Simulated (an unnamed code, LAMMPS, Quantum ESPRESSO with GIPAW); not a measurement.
# Melt-quench, DFT and GIPAW on a model phosphosilicate glass, part 3 of 3

LAMMPS, the unnamed code and Quantum ESPRESSO with GIPAW; PBE.

So far. Step 3 (Field gradients): The largest coupling is 9.7 MHz, on O41 (bridging P-O-P).

### 5. Shieldings

Level of this step: DFT, PBE, plane-wave PAW (pslibrary 1.0.0 recipes), scalar-relativistic, GIPAW shieldings (Quantum ESPRESSO with GIPAW).

A weak, long-wave magnetic field induces currents, and the field that they make at each nucleus is its shielding.

Contents of nmr.in:

```
&inputgipaw
  job = 'nmr'
  prefix = 'x'
  tmp_dir = './tmp/'
  restart_mode = 'from_scratch'
  verbosity = 'low'
  q_gipaw = 0.01
  spline_ps = .true.
  conv_threshold = 1.0d-12
  use_nmr_macroscopic_shape = .false.
  pawproj(1) = .true.
  pawproj(2) = .true.
  pawproj(3) = .true.
/
```

On the command line:

```
mpirun -np 8 gipaw.x -in nmr.in > nmr.out
```

What it wrote:

```text
[banner, memory and clock lines left out]
[a note of our patched build left out]

     Parallelizing q-star over 1 images

     IMPORTANT: XC functional enforced from input :
     Exchange-correlation= PBE
                           (   1   4   3   4   0   0   0)
     Any further DFT definition will be discarded
     Please, verify this is what you really want

     Check: negative core charge=   -0.000003
[...]
alpha_pv=     45.2548 eV

     spline_ps is .false., expect some extrapolation errors

     q-space interpolation up to    60.00 Rydberg

     GIPAW job: nmr
     NMR macroscopic correction: no
[...]
Computing the magnetic susceptibility     isolve=0    ethr=  0.1000E-11
     Starting from scratch
     k-point #    1 of     1      pool #  1

     End of magnetic susceptibility calculation

     f-sum rule (1st term):
          -219.8407          0.1648          0.1246
             0.1636       -219.8329          0.1287
             0.1149          0.1257       -219.7720

     f-sum rule (2nd term):
            -5.3106         -0.0092          0.0058
            -0.0087         -5.3074         -0.0026
             0.0053         -0.0011         -5.3061

     f-sum rule (should be  -225.0377):
          -225.1513          0.1556          0.1304
             0.1549       -225.1402          0.1261
             0.1203          0.1246       -225.0781

[... susceptibilities left out ...]
     Contributions to the NMR chemical shifts: -------------------------------

     Macroscopic shape contribution in ppm:                    0.00
             0.0000          0.0000          0.0000
             0.0000          0.0000          0.0000
             0.0000          0.0000          0.0000

     Core contribution in ppm:

     Atom  1  P   pos: (  0.470839  0.561535  0.650504)  core sigma:         908.79
     Atom  2  P   pos: (  0.896880  0.757805  0.055818)  core sigma:         908.79
     Atom  3  P   pos: (  0.701050  0.276295  0.106280)  core sigma:         908.79
     Atom  4  P   pos: (  0.818739  0.571709  0.557730)  core sigma:         908.79
     Atom  5  P   pos: (  1.016277  0.318086  0.692934)  core sigma:         908.79
     Atom  6  P   pos: (  0.216952  0.650912  0.219337)  core sigma:         908.79
     Atom  7  Si  pos: (  0.939421  0.907718  0.677587)  core sigma:         837.79
     Atom  8  Si  pos: (  0.236308  0.374552  0.449578)  core sigma:         837.79
     Atom  9  Si  pos: (  0.300689  0.887513  0.647594)  core sigma:         837.79
     Atom 10  Si  pos: (  0.238034  0.069463  0.297454)  core sigma:         837.79
     Atom 11  Si  pos: (  0.871528  0.054840  0.310502)  core sigma:         837.79
     Atom 12  Si  pos: (  0.473411  0.970836  0.018544)  core sigma:         837.79
     Atom 13  Si  pos: (  0.562713  0.602567  0.054874)  core sigma:         837.79
     Atom 14  O   pos: (  0.354532  0.592001  0.118684)  core sigma:         271.07
     Atom 15  O   pos: (  0.300935  0.260930  0.316278)  core sigma:         271.07
     Atom 16  O   pos: (  0.873170  0.570353  0.393594)  core sigma:         271.07
     Atom 17  O   pos: (  0.587702  0.156895  0.015176)  core sigma:         271.07
     Atom 18  O   pos: (  0.369543  0.424257  0.588493)  core sigma:         271.07
[...]
Atom 42  O   pos: (  0.854595  0.418774  0.662051)  core sigma:         271.07

     Bare contribution in ppm:

     Atom  1  P   pos: (  0.470839  0.561535  0.650504)  bare sigma:         -37.85
[...]
Atom  2  P   pos: (  0.896880  0.757805  0.055818)  bare sigma:         -37.96
[...]
Atom  3  P   pos: (  0.701050  0.276295  0.106280)  bare sigma:         -37.33
[...]
Atom  4  P   pos: (  0.818739  0.571709  0.557730)  bare sigma:         -36.99
[...]
Atom  5  P   pos: (  1.016277  0.318086  0.692934)  bare sigma:         -36.08
[...]
Atom 18  O   pos: (  0.369543  0.424257  0.588493)  Total sigma:         175.49
[...]
O      18    anisotropy:     84.61    eta:    0.1478
[...]
Atom 19  O   pos: (  0.088282  0.305161  0.549317)  Total sigma:         152.04
[...]
O      19    anisotropy:     85.90    eta:    0.1716
[...]
Atom 20  O   pos: (  0.373884  0.013538  0.781981)  Total sigma:         216.13
[...]
O      20    anisotropy:     84.17    eta:    0.1684
[...]
Atom 21  O   pos: (  0.730769  0.186563  0.271696)  Total sigma:         149.57
[...]
O      21    anisotropy:    112.00    eta:    0.3680
[...]
Atom 22  O   pos: (  0.045159  0.100444  0.298348)  Total sigma:         194.73
[...]
O      22    anisotropy:     72.65    eta:    0.2701
[...]
Atom 23  O   pos: (  0.625601  0.550055  0.553623)  Total sigma:         131.83
[...]
O      23    anisotropy:    121.63    eta:    0.1173
[...]
Atom 24  O   pos: (  0.123708  0.830714  0.689920)  Total sigma:         197.15
[...]
O      24    anisotropy:     90.99    eta:    0.3505
[...]
Atom 25  O   pos: (  0.307925  0.034027  0.481223)  Total sigma:         176.67
[...]
O      25    anisotropy:     89.75    eta:    0.7604
[...]
Atom 26  O   pos: (  0.813897  0.319694  0.978272)  Total sigma:         113.71
[...]
O      26    anisotropy:     79.56    eta:    0.4836
[...]
Atom 27  O   pos: (  0.184847  0.537701  0.359813)  Total sigma:         157.29
[...]
O      27    anisotropy:     85.68    eta:    0.2456
[...]
Atom 28  O   pos: (  0.843787 -0.000338  0.490713)  Total sigma:         179.08
[...]
O      28    anisotropy:     97.31    eta:    0.7298
[...]
Atom 29  O   pos: (  0.123972  0.372435  0.842165)  Total sigma:         127.91
[...]
O      29    anisotropy:     74.95    eta:    0.3279
[...]
Atom 30  O   pos: (  0.228303  0.809292  0.297772)  Total sigma:         123.34
[...]
O      30    anisotropy:     92.64    eta:    0.5719
[...]
Atom 31  O   pos: (  0.957872  0.147388  0.715277)  Total sigma:         143.62
[...]
O      31    anisotropy:    108.89    eta:    0.2387
[...]
Atom 32  O   pos: (  0.397153  0.719837  0.606251)  Total sigma:         170.23
[...]
O      32    anisotropy:     93.57    eta:    0.1581
[...]
Atom 33  O   pos: (  0.856478  0.854232  0.205739)  Total sigma:         163.14
[...]
O      33    anisotropy:     78.43    eta:    0.3627
[...]
Atom 34  O   pos: (  0.495830  0.547023  0.828176)  Total sigma:         176.65
[...]
O      34    anisotropy:    100.33    eta:    0.1048
[...]
Atom 35  O   pos: (  0.548973  0.799230  0.067290)  Total sigma:         157.74
[...]
O      35    anisotropy:   -110.70    eta:    0.6526
[...]
Atom 36  O   pos: (  0.887713  0.887739  0.879644)  Total sigma:         128.41
[...]
O      36    anisotropy:    101.50    eta:    0.4982
[...]
Atom 37  O   pos: (  0.847520  0.716070  0.664187)  Total sigma:         126.88
[...]
O      37    anisotropy:    122.97    eta:    0.4011
[...]
Atom 38  O   pos: (  0.310823  0.056428  0.116540)  Total sigma:         181.39
[...]
O      38    anisotropy:     62.74    eta:    0.9751
[...]
Atom 39  O   pos: (  0.772917  0.629824  0.030600)  Total sigma:         127.16
[...]
O      39    anisotropy:    -93.64    eta:    0.8013
[...]
Atom 40  O   pos: (  0.594482  0.427259  0.149840)  Total sigma:         132.97
[...]
O      40    anisotropy:     98.18    eta:    0.3493
[...]
Atom 41  O   pos: (  0.061531  0.648126  0.109286)  Total sigma:         135.74
[...]
O      41    anisotropy:    106.16    eta:    0.2206
[...]
Atom 42  O   pos: (  0.854595  0.418774  0.662051)  Total sigma:         104.14
[...]
O      42    anisotropy:    103.00    eta:    0.2083
[...]
```

This build of gipaw.x prints that it isn't audited and that its numbers are no references by themselves.

The f-sum rule, a check on cutoff and mesh, is missed by at most 0.11 electrons on its diagonal, or 0.003 an atom. Its off-diagonal terms don't vanish on a single k-point.

### 6. Sites, surroundings and shifts

To read the numbers as a spectroscopist would, each atom is sorted by its first and second neighbours.

Shifts follow from reference lines fitted to measured solids with this functional and these files. 17O: δ = (262.5 − σ) / 1.175, zero at liquid water, fitted to 6 measured sites in Al2O3, Li2SO4·H2O, MgO and SiO2, with a scatter of 5.3 ppm (standard error over the points kept). Those crystals were relaxed in atoms and cell by the unnamed code on the PAW set used for this model (soft_2). The σ that goes into the line is σ_iso plus the shape term of a spherical sample, 7.7 ppm here. Of the shifts, some of 17O (fitted from -8 to 109 ppm) lie beyond the fitted range, where the error can exceed the scatter.

The shieldings hold no macroscopic shape term. Neighbours count within bond cut-offs, each next neighbour once, also across a shared edge; Qn counts bridges to any network cation, and angles are those at anions between two network cations; modifiers count anions within a fixed reach (Li 2.6, Na and Ca 3.0, Sr 3.2, Ba 3.4, K 3.45 Å to O), and bonds to H stay out of an anion's mean; (×n) marks like atoms. Qn is a tetrahedron with n bridging anions; a number in brackets is a coordination number. C_Q is for 17O.

| atom | surroundings | further | mean bond (Å) | bridge angle (°) | σ_iso (ppm) | span (ppm) | δ_iso (ppm) | C_Q (MHz) | η_Q |
| --- | --- | --- | --- | --- | --- | --- | --- | --- | --- |
| P1 | Q4 | next 1 P, 3 Si | 1.533 | 149 | 343.6 | 34.5 | - | - | - |
| P2 | Q4 | next 1 P, 3 Si | 1.555 | 143 | 330.1 | 99.9 | - | - | - |
| P3 | Q3 | next 3 Si | 1.569 | 137 | 321.6 | 263.6 | - | - | - |
| P4 | Q3 | next 2 P, 1 Si | 1.560 | 141 | 327.5 | 297.3 | - | - | - |
| P5 | Q3 | next 1 P, 2 Si | 1.561 | 144 | 336.8 | 320.6 | - | - | - |
| P6 | Q4 | next 1 P, 3 Si | 1.547 | 148 | 341.6 | 110.3 | - | - | - |
| Si7 | Si[5] | next 3 P, 2 Si | 1.731 | 148 | 481.8 | 119.4 | - | - | - |
| Si8 | Q4 | next 3 P, 1 Si | 1.629 | 138 | 437.4 | 115.2 | - | - | - |
| Si9 | Q4 | next 1 P, 3 Si | 1.623 | 148 | 441.5 | 89.3 | - | - | - |
| Si10 | Si[5] | next 1 P, 4 Si | 1.714 | 144 | 472.3 | 129.7 | - | - | - |
| Si11 | Q4 | next 2 P, 2 Si | 1.640 | 143 | 442.1 | 76.4 | - | - | - |
| Si12 | Q4 | next 1 P, 3 Si | 1.626 | 152 | 449.8 | 39.9 | - | - | - |
| Si13 | Si[5] | next 4 P, 1 Si | 1.747 | 146 | 480.5 | 113.2 | - | - | - |
| O14 | bridging P-O-Si | - | 1.686 | 151 | 129.0 | - | 107.0 | -8.38 | 0.23 |
| O15 | bridging Si-O-Si | - | 1.646 | 122 | 167.7 | - | 74.1 | -5.06 | 0.64 |
| O16 | non-bridging P-O | - | 1.463 | - | 127.2 | - | 108.5 | -4.70 | 0.24 |
| O17 | bridging P-O-Si | - | 1.618 | 153 | 164.8 | - | 76.5 | -8.27 | 0.12 |
| O18 | bridging P-O-Si | - | 1.609 | 143 | 175.5 | - | 67.4 | -8.00 | 0.24 |
| O19 | bridging P-O-Si | - | 1.615 | 141 | 152.0 | - | 87.4 | -7.58 | 0.12 |
| O20 | bridging Si-O-Si | - | 1.619 | 152 | 216.1 | - | 32.9 | -6.24 | 0.08 |
| O21 | bridging P-O-Si | - | 1.638 | 127 | 149.6 | - | 89.5 | -7.40 | 0.40 |
| O22 | bridging Si-O-Si | - | 1.626 | 149 | 194.7 | - | 51.1 | -6.54 | 0.22 |
| O23 | bridging P-O-P | - | 1.597 | 145 | 131.8 | - | 104.6 | -8.95 | 0.28 |
| O24 | bridging Si-O-Si | - | 1.630 | 144 | 197.2 | - | 49.0 | -6.17 | 0.19 |
| O25 | bridging Si-O-Si | - | 1.642 | 144 | 176.7 | - | 66.4 | -6.15 | 0.34 |
| O26 | non-bridging P-O | - | 1.463 | - | 113.7 | - | 120.0 | -4.68 | 0.13 |
| O27 | bridging P-O-Si | - | 1.593 | 146 | 157.3 | - | 82.9 | -8.12 | 0.13 |
| O28 | bridging Si-O-Si | - | 1.648 | 148 | 179.1 | - | 64.4 | -6.96 | 0.39 |
| O29 | non-bridging P-O | - | 1.466 | - | 127.9 | - | 107.9 | -4.85 | 0.15 |
| O30 | bridging P-O-Si | - | 1.680 | 156 | 123.3 | - | 111.8 | -7.33 | 0.11 |
| O31 | bridging P-O-Si | - | 1.643 | 157 | 143.6 | - | 94.6 | -8.74 | 0.19 |
| O32 | bridging P-O-Si | - | 1.599 | 153 | 170.2 | - | 71.9 | -7.75 | 0.10 |
| O33 | bridging P-O-Si | - | 1.616 | 150 | 163.1 | - | 78.0 | -8.40 | 0.06 |
| O34 | bridging P-O-Si | - | 1.613 | 156 | 176.6 | - | 66.5 | -8.41 | 0.11 |
| O35 | bridging Si-O-Si | - | 1.656 | 153 | 157.7 | - | 82.6 | -7.23 | 0.42 |
| O36 | bridging P-O-Si | - | 1.657 | 145 | 128.4 | - | 107.5 | -8.31 | 0.15 |
| O37 | bridging P-O-Si | - | 1.670 | 145 | 126.9 | - | 108.8 | -7.86 | 0.18 |
| O38 | bridging Si-O-Si | - | 1.623 | 148 | 181.4 | - | 62.4 | -6.21 | 0.70 |
| O39 | bridging P-O-Si | - | 1.664 | 139 | 127.2 | - | 108.6 | -8.21 | 0.18 |
| O40 | bridging P-O-Si | - | 1.658 | 132 | 133.0 | - | 103.6 | -8.69 | 0.37 |
| O41 | bridging P-O-P | - | 1.610 | 139 | 135.7 | - | 101.3 | -9.67 | 0.25 |
| O42 | bridging P-O-P | - | 1.614 | 132 | 104.1 | - | 128.2 | -8.72 | 0.48 |

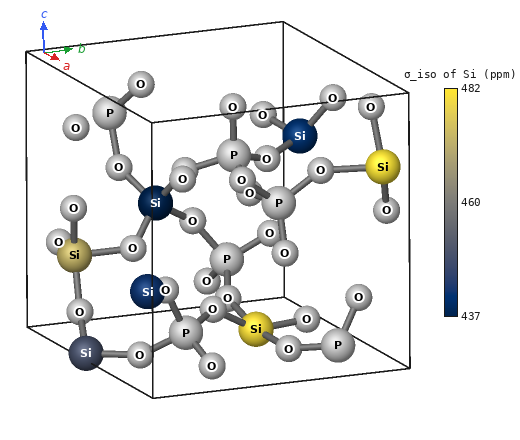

The Si atoms coloured by σ_iso. Bonds to atoms that aren't drawn are left out. Some periodic images of atoms are drawn too.

Gathered by surroundings (P_Q = |C_Q| (1 + η²/3)^½):

| nucleus | surroundings | atoms | scale | mean (ppm) | range (ppm) | mean P_Q (MHz) |
| --- | --- | --- | --- | --- | --- | --- |
| 29Si | Q4 | 4 | σ_iso | 442.7 | 437.4 to 449.8 | - |
| 29Si | Si[5] | 3 | σ_iso | 478.2 | 472.3 to 481.8 | - |
| 31P | Q3 | 3 | σ_iso | 328.7 | 321.6 to 336.8 | - |
| 31P | Q4 | 3 | σ_iso | 338.4 | 330.1 to 343.6 | - |
| 17O | non-bridging P-O | 3 | δ_iso | 112.2 | 107.9 to 120.0 | 4.77 |
| 17O | bridging P-O-P | 3 | δ_iso | 111.3 | 101.3 to 128.2 | 9.30 |
| 17O | bridging P-O-Si | 15 | δ_iso | 90.8 | 66.5 to 111.8 | 8.15 |
| 17O | bridging Si-O-Si | 8 | δ_iso | 60.4 | 32.9 to 82.6 | 6.50 |

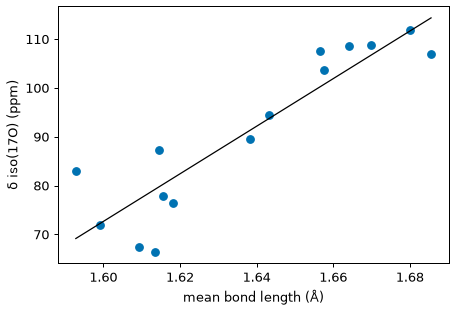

δ_iso of the bridging P-O-Si sites against their mean bond length, with a straight-line fit.

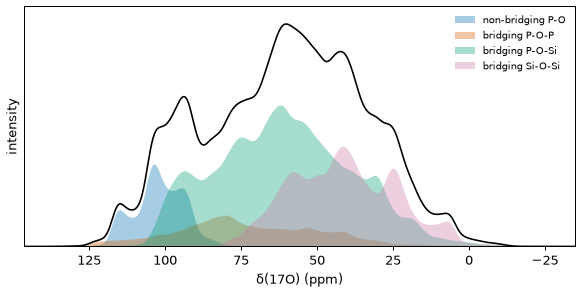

Simulated spectrum: 17O fast MAS, 20 T (115.5 MHz), central transition to second order, lines broadened by 4 ppm; rigid lattice, with dipolar and J couplings and satellite transitions left out. Well-separated maxima, weaker and overlapping ones left out (ppm: height): 94.0: 0.67, 60.3: 1.00.

### 7. Result

One setting is changed on the same model to see how far the values hang on it.

Mean and r.m.s. change of σ_iso (ppm) by element against the run above.

| run | Si mean | Si r.m.s. | P mean | P r.m.s. | O mean | O r.m.s. |
| --- | --- | --- | --- | --- | --- | --- |
| cutoff 45 Ry | +0.0 | 0.0 | +0.0 | 0.0 | -0.2 | 0.2 |

### 8. Outcome

```
non-bridging anions per network cation : 0.23
29Si in Q4                             : 4 atoms, mean σ_iso 442.7 ppm
29Si, Si with 5 neighbours             : 3 atoms, mean σ_iso 478.2 ppm
31P in Q3                              : 3 atoms, mean σ_iso 328.7 ppm
31P in Q4                              : 3 atoms, mean σ_iso 338.4 ppm
17O, non-bridging P-O                  : 3 atoms, mean δ_iso 112.2 ppm, mean P_Q 4.77 MHz
17O, bridging P-O-P                    : 3 atoms, mean δ_iso 111.3 ppm, mean P_Q 9.30 MHz
17O, bridging P-O-Si                   : 15 atoms, mean δ_iso 90.8 ppm, mean P_Q 8.15 MHz
17O, bridging Si-O-Si                  : 8 atoms, mean δ_iso 60.4 ppm, mean P_Q 6.50 MHz
```

What this shows: The 42 atoms fall into 8 classes of surroundings; 29Si covers σ_iso 437.4 to 481.8 ppm over Q4 and Si[5]. The mean 31P shift (read from the shieldings) falls with the number of bridging anions, by 10 ppm per bridge from Q3 to Q4, the order on which Qn assignments rest. Non-bridging oxygens have smaller couplings than bridging ones (mean P_Q 4.8 against 7.8 MHz). Over the 15 sites of class bridging P-O-Si, δ_iso rises with the mean bond length, by 4.9 ppm for each 0.01 Å (correlation +0.90). The cell shrank by 2.5 % in volume. With cutoff 45 Ry the shieldings of O move most, by 0.2 ppm r.m.s. A cell this small, quenched at 20 K/ps, samples local units but gives no reliable shares of them. In tests on four oxide crystals this set-up gave field gradients 2 to 6 % above those of a second PAW code at oxygen, and 10 % below at Al in corundum. The response used a single k-point, (¼, ¼, ¼). In tests on three oxide cells of about 25 atoms that left errors of 1 to 3.5 ppm on Si and Al, under 1 ppm on B, Li and H and 5 to 12 ppm on O (r.m.s., against a shifted 2×2×2 mesh); other nuclei were not tested. Spans missed by up to 10 ppm on Si and Al and by tens of ppm on O, so none are given for anions.

[Banner, clock, file and message-heading lines were taken out of the pw.x and gipaw.x logs.]

[Logs are printed without paths, hosts, clocks, repeated set-up lines and the standing remarks that a program may print on its own settings, such as how far it seeks lower states.]

[Hosts, paths, dates, database ids (printed as entryN), source tags and the programs' standing remarks are cut or masked in the printed files.]

[Where a shifted k mesh is named, it is that of the shielding runs; field gradients and relaxations by the unnamed code can have run on the unshifted mesh.]

[This study's Quantum ESPRESSO runs used a patched development version (8.0dev).]
